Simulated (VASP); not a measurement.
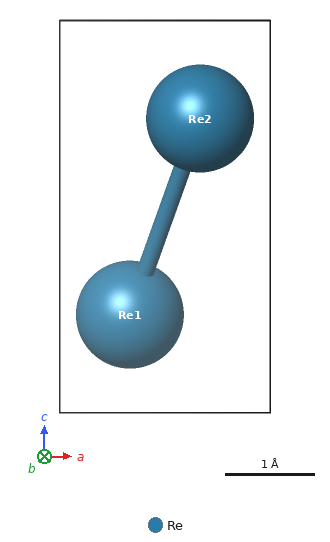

Fig. 1: The structure as given in the input (ball-and-stick view of the cell of the calculation, along the b axis; atoms are numbered from 1 in the order of the input). An atom can appear more than once, as a periodic image. Near neighbours in the periodic cell (some may lie outside the picture): Re has 12 Re at 2.74 to 2.76 Å.

**Geometry relaxation, with input and output: Re (part 1 of 2)**

The run: geometry relaxation of Re (P6₃/mmc, 2 atoms in the cell). Method and program: Kohn-Sham DFT of a periodic cell, r2SCAN with rVV10, VASP PAW PBE potentials, recommended, no spin polarisation (VASP 6.6.1).

The structure was built on a prototype by a generator; it need not be a known phase. It belongs to a series of runs on one base structure; here: ladder = r2scan-rvv10.

## INCAR
```
ALGO = Normal ; BPARAM = 11.95
CPARAM = 0.0093 ; EDIFF = 1E-6
EDIFFG = -0.005 ; ENCUT = 600
IBRION = 2 ; ISIF = 3
ISMEAR = 1 ; IVDW_NL = 2
LASPH = T ; LCHARG = F
LMIXTAU = T ; LREAL = F
LUSE_VDW = T ; LWAVE = F
METAGGA = R2SCAN ; NELM = 120
NSW = 60 ; PREC = Accurate
SIGMA = 0.1
```

## KPOINTS
```
k-points
0
Gamma
  18 18 10
```

## POSCAR
```
Re
1.0
    2.7600000000      0.0000000000      0.0000000000
   -1.3800000000      2.3902301100      0.0000000000
    0.0000000000      0.0000000000      4.4500000000
Re
2
Direct
    0.3333333300      0.6666666700      0.2500000000
    0.6666666700      0.3333333300      0.7500000000
```

Run on 1 thread of Intel Xeon (Granite Rapids), 176 GiB of memory available, shared host.

Run as:
```bash
cat potpaw_PBE.64/Re/POTCAR > POTCAR
mpirun -np 1 vasp_std > vasp.out
```

## OSZICAR
```
N       E                     dE             d eps       ncg     rms          rms(c)
DAV:   1    -0.405618286361E+02   -0.40562E+02   -0.77423E+03  8545   0.180E+03
DAV:   2    -0.977504793054E+02   -0.57189E+02   -0.49356E+02  7642   0.341E+02
DAV:   3    -0.105441952162E+03   -0.76915E+01   -0.60880E+01  8126   0.295E+02
DAV:   4    -0.105912977630E+03   -0.47103E+00   -0.41653E+00  8879   0.366E+01
DAV:   5    -0.105930666049E+03   -0.17688E-01   -0.16582E-01  8524   0.417E+00    0.362E+01
DAV:   6    -0.105016044479E+03    0.91462E+00   -0.35687E-01  9100   0.122E+01    0.195E+01
DAV:   7    -0.103730533472E+03    0.12855E+01   -0.30047E+00  8814   0.547E+01    0.926E+00
DAV:   8    -0.104700115233E+03   -0.96958E+00   -0.10896E+00  8945   0.281E+01    0.128E+00
DAV:   9    -0.104699488120E+03    0.62711E-03   -0.10210E-02  8530   0.206E+00    0.616E-01
DAV:  10    -0.104680899268E+03    0.18589E-01   -0.12160E-02  9428   0.231E+00    0.100E+00
DAV:  11    -0.104693965240E+03   -0.13066E-01   -0.27505E-03  8792   0.162E+00    0.512E-02
DAV:  12    -0.104694062001E+03   -0.96761E-04   -0.78296E-05  9252   0.272E-01    0.667E-02
DAV:  13    -0.104694079542E+03   -0.17541E-04   -0.27234E-05  7895   0.821E-02    0.458E-02
DAV:  14    -0.104694103552E+03   -0.24011E-04   -0.22076E-05  8540   0.127E-01    0.956E-03
DAV:  15    -0.104694107454E+03   -0.39021E-05   -0.11950E-06  4197   0.290E-02    0.560E-03
DAV:  16    -0.104694107569E+03   -0.11472E-06   -0.59575E-07  3565   0.351E-02
   1 F= -.10469411E+03 E0= -.10469421E+03  d E =-.104694E+03
       N       E                     dE             d eps       ncg     rms          rms(c)
DAV:   1    -0.104695081193E+03   -0.97374E-03   -0.61838E-01  7126   0.432E+01    0.162E+00
DAV:   2    -0.104692056797E+03    0.30244E-02   -0.52554E-03  8827   0.163E+00    0.674E-01
DAV:   3    -0.104691389306E+03    0.66749E-03   -0.19477E-03  9171   0.119E+00    0.498E-02
DAV:   4    -0.104691467058E+03   -0.77752E-04   -0.21273E-04  9502   0.233E-01    0.372E-02
DAV:   5    -0.104691506850E+03   -0.39792E-04   -0.48636E-05  8528   0.148E-01    0.942E-03
DAV:   6    -0.104691530659E+03   -0.23809E-04   -0.98958E-06  6622   0.641E-02    0.296E-03
DAV:   7    -0.104691532820E+03   -0.21609E-05   -0.52720E-06  4945   0.369E-02    0.500E-03
DAV:   8    -0.104691532541E+03    0.27964E-06   -0.26077E-07  3351   0.244E-02
   2 F= -.10469153E+03 E0= -.10469162E+03  d E =0.257503E-02
       N       E                     dE             d eps       ncg     rms          rms(c)
DAV:   1    -0.104696461253E+03   -0.49284E-02   -0.30661E-01  7219   0.296E+01    0.116E+00
DAV:   2    -0.104694845756E+03    0.16155E-02   -0.26837E-03  8745   0.113E+00    0.491E-01
DAV:   3    -0.104694459063E+03    0.38669E-03   -0.10777E-03  9155   0.892E-01    0.396E-02
DAV:   4    -0.104694521399E+03   -0.62336E-04   -0.97467E-05  9347   0.153E-01    0.263E-02
DAV:   5    -0.104694529960E+03   -0.85605E-05   -0.19857E-05  7831   0.952E-02    0.687E-03
DAV:   6    -0.104694543678E+03   -0.13718E-04   -0.46262E-06  5217   0.498E-02    0.291E-03
DAV:   7    -0.104694545007E+03   -0.13294E-05   -0.32799E-06  4455   0.347E-02    0.466E-03
DAV:   8    -0.104694545201E+03   -0.19398E-06   -0.40151E-07  3168   0.262E-02
   3 F= -.10469455E+03 E0= -.10469464E+03  d E =-.437632E-03
       N       E                     dE             d eps       ncg     rms          rms(c)
DAV:   1    -0.104694878590E+03   -0.33358E-03   -0.89821E-02  7326   0.142E+01    0.469E-01
DAV:   2    -0.104694310062E+03    0.56853E-03   -0.93956E-04  8737   0.528E-01    0.207E-01
DAV:   3    -0.104694209254E+03    0.10081E-03   -0.25696E-04  9101   0.389E-01    0.245E-02
DAV:   4    -0.104694242383E+03   -0.33129E-04   -0.29314E-05  8665   0.880E-02    0.157E-02
DAV:   5    -0.104694240629E+03    0.17544E-05   -0.28717E-06  4091   0.551E-02    0.578E-03
DAV:   6    -0.104694245211E+03   -0.45828E-05   -0.71840E-07  3027   0.474E-02    0.295E-03
DAV:   7    -0.104694246228E+03   -0.10170E-05   -0.13254E-06  3297   0.184E-02    0.621E-03
DAV:   8    -0.104694246286E+03   -0.57803E-07   -0.43895E-07  2952   0.426E-02
   4 F= -.10469425E+03 E0= -.10469431E+03  d E =0.298915E-03
       N       E                     dE             d eps       ncg     rms          rms(c)
DAV:   1    -0.104694910042E+03   -0.66381E-03   -0.42692E-02  7326   0.991E+00    0.320E-01
DAV:   2    -0.104694652526E+03    0.25752E-03   -0.43825E-04  8791   0.361E-01    0.140E-01
DAV:   3    -0.104694616852E+03    0.35673E-04   -0.11748E-04  9060   0.262E-01    0.164E-02
DAV:   4    -0.104694631108E+03   -0.14256E-04   -0.12987E-05  7664   0.620E-02    0.111E-02
DAV:   5    -0.104694631668E+03   -0.55961E-06   -0.12241E-06  3145   0.454E-02
   5 F= -.10469463E+03 E0= -.10469471E+03  d E =-.864666E-04
```

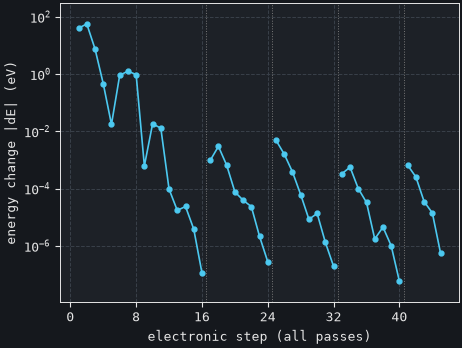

Fig. 2: Convergence of the self-consistent field: energy change |dE| against the electronic step. Each stretch between dotted lines is the SCF of one geometry step of a relaxation. The 5 ionic steps take 5 to 16 electronic steps each. The density is held fixed in the first few steps, and dE rises again when its update begins.

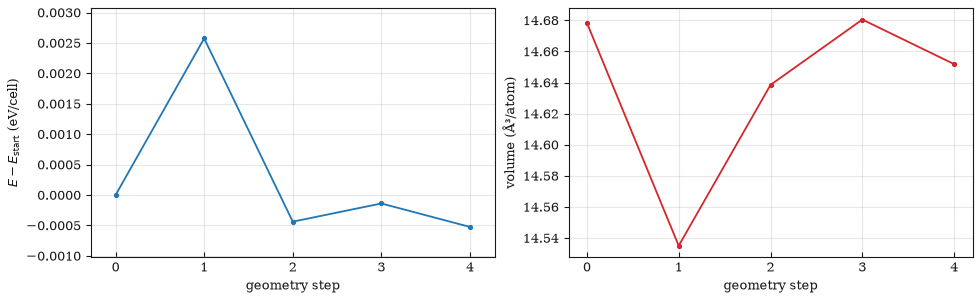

Fig. 3: Progress of the relaxation, step by step (steps are counted from 0). No atom moves by more than 0.005 Å relative to the cell. Cell: a = b 2.760 → 2.755 Å (−0.2 %), c 4.450 → 4.458 Å (+0.2 %). Volume −0.2 %. Among the contacts that change: Re1–Re1 2.760 → 2.755 Å. The space group stays P6_3/mmc (No. 194). After 4 geometry steps the energy has fallen by 0.5 meV per cell of the calculation. All forces vanish by symmetry, so only the cell relaxes. (Atoms are counted from 1 in the order of the input.)

## Parts of OUTCAR
```
BPARAM = 11.95
   EDIFF = 1E-6
   EDIFFG = -0.005
   ENCUT = 600
   IBRION = 2
   ISIF = 3
   ISMEAR = 1
   IVDW_NL = 2
   LASPH = T
   LREAL = F
   METAGGA = R2SCAN
   NELM = 120
   NSW = 60
   PREC = Accurate

 ion  position               nearest neighbor table
   1  0.333  0.667  0.250-   2 2.74   2 2.74   2 2.74   2 2.74   2 2.74   2 2.74
   2  0.667  0.333  0.750-   1 2.74   1 2.74   1 2.74   1 2.74   1 2.74   1 2.74

  LATTYP: Found a hexagonal cell.
 ALAT       =     2.7600000000
 C/A-ratio  =     1.6123188406

  Lattice vectors:

 A1 = (   2.7600000000,   0.0000000000,   0.0000000000)
 A2 = (  -1.3800000000,   2.3902301100,   0.0000000000)
 A3 = (   0.0000000000,   0.0000000000,   4.4500000000)

Analysis of symmetry for initial positions (statically):
=====================================================================
 Subroutine PRICEL returns:
 Original cell was already a primitive cell.

 Routine SETGRP: Setting up the symmetry group for a
 hexagonal supercell.

 Subroutine GETGRP returns: Found 24 space group operations
 (whereof 12 operations were pure point group operations)
 out of a pool of 24 trial point group operations.

The static configuration has the point symmetry D_3d.
 The point group associated with its full space group is D_6h.

Analysis of symmetry for dynamics (positions and initial velocities):
=====================================================================
 Subroutine PRICEL returns:
 Original cell was already a primitive cell.

 Routine SETGRP: Setting up the symmetry group for a
 hexagonal supercell.

 Subroutine GETGRP returns: Found 24 space group operations
 (whereof 12 operations were pure point group operations)
 out of a pool of 24 trial point group operations.

The dynamic configuration has the point symmetry D_3d.
 The point group associated with its full space group is D_6h.

 Subroutine INISYM returns: Found 24 space group operations
 (whereof 12 operations are pure point group operations),
 and found     1 'primitive' translations

----------------------------------------------------------------------------------------

                                     Primitive cell

  volume of cell :      29.3568

  direct lattice vectors                    reciprocal lattice vectors
     2.760000000  0.000000000  0.000000000     0.362318841  0.209184881  0.000000000
    -1.380000000  2.390230110  0.000000000     0.000000000  0.418369761  0.000000000
     0.000000000  0.000000000  4.450000000     0.000000000  0.000000000  0.224719101

  length of vectors
     2.760000000  2.759999996  4.450000000     0.418369760  0.418369761  0.224719101

  position of ions in fractional coordinates (direct lattice)
     0.333333330  0.666666670  0.250000000
     0.666666670  0.333333330  0.750000000

  ion indices of the primitive-cell ions
   primitive index   ion index
                 1           1
                 2           2

----------------------------------------------------------------------------------------

 KPOINTS: k-points

Automatic generation of k-mesh.
 Grid dimensions read from file:
 generate k-points for:   18   18   10

 Generating k-lattice:

  Cartesian coordinates                     Fractional coordinates (reciprocal lattice)
     0.020128824  0.011621382  0.000000000     0.055555556 -0.000000000  0.000000000
     0.000000000  0.023242765  0.000000000     0.000000000  0.055555556  0.000000000
     0.000000000  0.000000000  0.022471910     0.000000000  0.000000000  0.100000000

  Length of vectors
     0.023242764  0.023242765  0.022471910

  Shift w.r.t. Gamma in fractional coordinates (k-lattice)
     0.000000000  0.000000000  0.000000000

 Subroutine IBZKPT returns following result:
 ===========================================

 Found    222 irreducible k-points:

 Following reciprocal coordinates:
            Coordinates               Weight
  0.000000  0.000000  0.000000      1.000000
  0.055556  0.000000  0.000000      6.000000
  0.111111  0.000000  0.000000      6.000000
  0.166667  0.000000  0.000000      6.000000
  0.222222  0.000000  0.000000      6.000000
  0.277778 -0.000000  0.000000      6.000000
  0.333333  0.000000  0.000000      6.000000
  0.388889  0.000000  0.000000      6.000000
  0.444444  0.000000  0.000000      6.000000
  0.500000  0.000000  0.000000      3.000000
  0.055556  0.055556  0.000000      6.000000
  0.111111  0.055556  0.000000     12.000000
  0.166667  0.055556  0.000000     12.000000
  0.222222  0.055556  0.000000     12.000000
  0.277778  0.055556  0.000000     12.000000
  0.333333  0.055556  0.000000     12.000000
  0.388889  0.055556  0.000000     12.000000
  0.444444  0.055556  0.000000     12.000000
  0.111111  0.111111  0.000000      6.000000
  0.166667  0.111111  0.000000     12.000000
  0.222222  0.111111  0.000000     12.000000
  0.277778  0.111111  0.000000     12.000000
  0.333333  0.111111  0.000000     12.000000
  0.388889  0.111111  0.000000     12.000000
 [... further k-points ...]
   k-points           NKPTS =    222   k-points in BZ     NKDIM =    222   number of bands    NBANDS=     11
   number of dos      NEDOS =    301   number of ions     NIONS =      2
   total plane-waves  NPLWV =  20736
   dimension x,y,z NGX =    24 NGY =   24 NGZ =   36
   dimension x,y,z NGXF=    48 NGYF=   48 NGZF=   72
   ions per type =               2
   NGX,Y,Z   is equivalent  to a cutoff of  14.46, 14.46, 13.45 a.u.
   NGXF,Y,Z  is equivalent  to a cutoff of  28.91, 28.91, 26.90 a.u.
 SYSTEM =  unknown system
   PREC   = accura    normal or accurate (medium, high low for compatibility)
   ISTART =      0    job   : 0-new  1-cont  2-samecut
   ICHARG =      2    charge: 1-file 2-atom 10-const
   ISPIN  =      1    spin polarized calculation?
   LNONCOLLINEAR =      F non collinear calculations
   LSORBIT =      F    spin-orbit coupling
   LASPH  =      T    aspherical Exc in radial PAW
   ENCUT  =  600.0 eV  44.10 Ry    6.64 a.u.   5.51  5.51  8.89*2*pi/ulx,y,z
   NELM   =    120;   NELMIN=  2; NELMDL= -5     # of ELM steps
   EDIFF  = 0.1E-05   stopping-criterion for ELM
   LREAL  =      F    real-space projection
   EDIFFG = -.5E-02   stopping-criterion for IOM
   NSW    =     60    number of steps for IOM
   IBRION =      2    ionic relax: 0-MD 1-quasi-New 2-CG
   NFREE  =      1    steps in history (QN), initial steepest desc. (CG)
   ISIF   =      3    stress and relaxation
   ISYM   =      2    0-nonsym 1-usesym 2-fastsym
   POTIM  = 0.5000    time-step for ionic-motion
   TEBEG  =    0.0;   TEEND  =   0.0 temperature during run
   PSTRESS=    0.0 pullay stress
   NELECT =      14.0000    total number of electrons
   NUPDOWN=      -1.0000    fix difference up-down
   EMIN   =  10.00;   EMAX   =-10.00  energy-range for DOS
   EFERMI =   0.00;   METHOD = LEGACY
   ISMEAR =     1;   SIGMA  =   0.10  broadening in eV -4-tet -1-fermi 0-gaus
   EFERMI_NEDOS =   21; number of points for ismear=-14 and -15
   IALGO  =     38    algorithm
   IMIX   =      4    mixing-type and parameters
     AMIX     =   0.40;   BMIX     =  1.00
     AMIX_MAG =   1.60;   BMIX_MAG =  1.00
  volume/ion in A,a.u.               =      14.68        99.05
  Fermi-wavevector in a.u.,A,eV,Ry     =   1.279032  2.417019 22.258064  1.635922
  Thomas-Fermi vector in A             =   2.411540
   LORBIT       =      0    0 simple, 1 ext, 2 COOP (PROOUT), +10 PAW based schemes
   METAGGA = R2SCAN    functional components
   LHFCALC =     F    Hartree Fock is set to
   AEXX    =    0.0000 exact exchange contribution
   IVDW_NL    =     2    kernel type
   BPARAM     =11.9500
   IVDW    =     0    specifies the selected vdW correction
   LEPSILON=     F    determine dielectric tensor
   LRPA    =     F    only Hartree local field effects (RPA)
 conjugate gradient relaxation of ions
 non-spin polarized calculation
 Methfessel and Paxton  Order N= 1 SIGMA  =   0.10
  energy-cutoff  :      600.00
  volume of cell :       29.36
 maximum number of plane-waves:      1004
 NGX is ok and might be reduce to    24
   NGX = 11   NGY = 11   NGZ = 17

--------------------------------------- Ionic step        1  -------------------------------------------

 number of electron      14.0000000 magnetization

 Free energy of the ion-electron system (eV)
  ---------------------------------------------------
  ext. energy  EPLUGINS =         0.00000000
  ---------------------------------------------------
  free energy    TOTEN  =      -104.69410757 eV

  energy without entropy =     -104.69441587  energy(sigma->0) =     -104.69421034

------------------------ aborting loop because EDIFF is reached ----------------------------------------
```

Cost: the VASP run behind this (2 atoms in its input) took 7.7 min of wall time on one MPI rank of Intel Xeon 6975P-C (Granite Rapids). The machine was shared with other jobs, which can slow a run.
